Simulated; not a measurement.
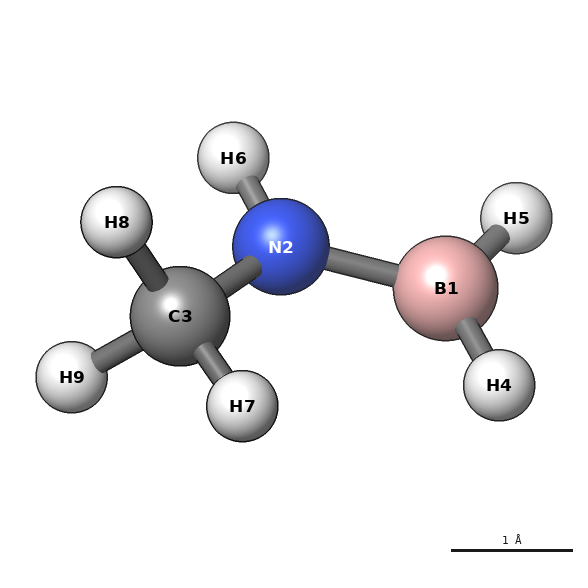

Simulated data, not a measurement (program: the program).

Geometry: atoms displaced at random (about 0.03 Å) from a stationary point of GFN2-xTB.

Estimate the angles N2–B1–H4, N2–B1–H5, B1–N2–C3, B1–N2–H6, C3–N2–H6, N2–C3–H7, N2–C3–H8, N2–C3–H9.

| angle | degrees |
| --- | --- |
| N2–B1–H4 | 119.9 |
| N2–B1–H5 | 115.9 |
| B1–N2–C3 | 123.6 |
| B1–N2–H6 | 120.8 |
| C3–N2–H6 | 115.3 |
| N2–C3–H7 | 110.9 |
| N2–C3–H8 | 112.7 |
| N2–C3–H9 | 110.7 |

The CCSD(T)/def2-TZVPP run behind this (9 atoms in its input) took 85 s of wall time on 4 threads (processor not recorded). The program was a development build.
